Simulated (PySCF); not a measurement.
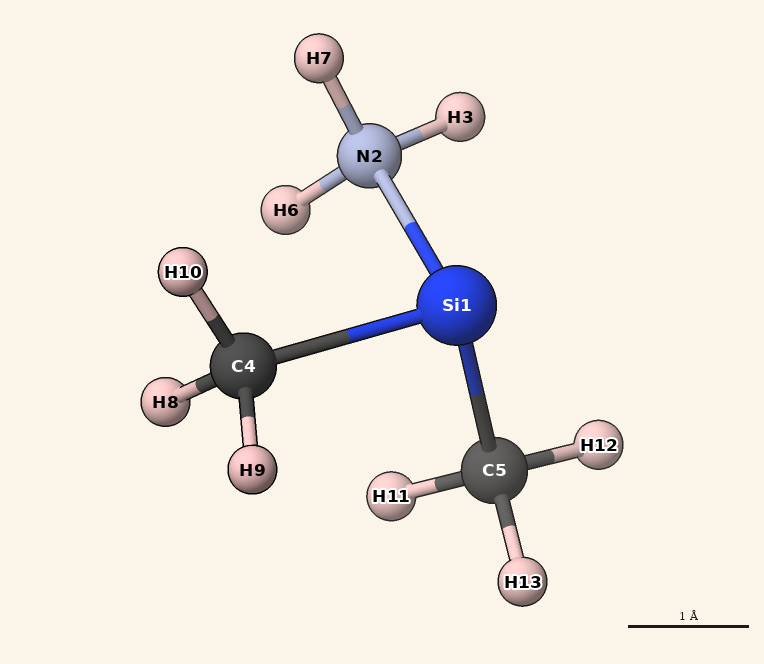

The geometry was computed by an optimisation with PBE0-D4/def2-TZVP. No frequency run is at hand to confirm it as a minimum.

List the bonds and their lengths.

| bond | length (Å) |
| --- | --- |
| Si1–N2 | 2.033 |
| Si1–C4 | 1.923 |
| Si1–C5 | 1.923 |
| N2–H3 | 1.015 |
| N2–H6 | 1.019 |
| N2–H7 | 1.015 |
| C4–H8 | 1.099 |
| C4–H9 | 1.096 |
| C4–H10 | 1.095 |
| C5–H11 | 1.099 |
| C5–H12 | 1.095 |
| C5–H13 | 1.096 |

The PBE0-D4/def2-TZVP run behind this (13 atoms in its input) needed 6.8 min on 4 threads of Arm Neoverse V2. The host was shared with other jobs.
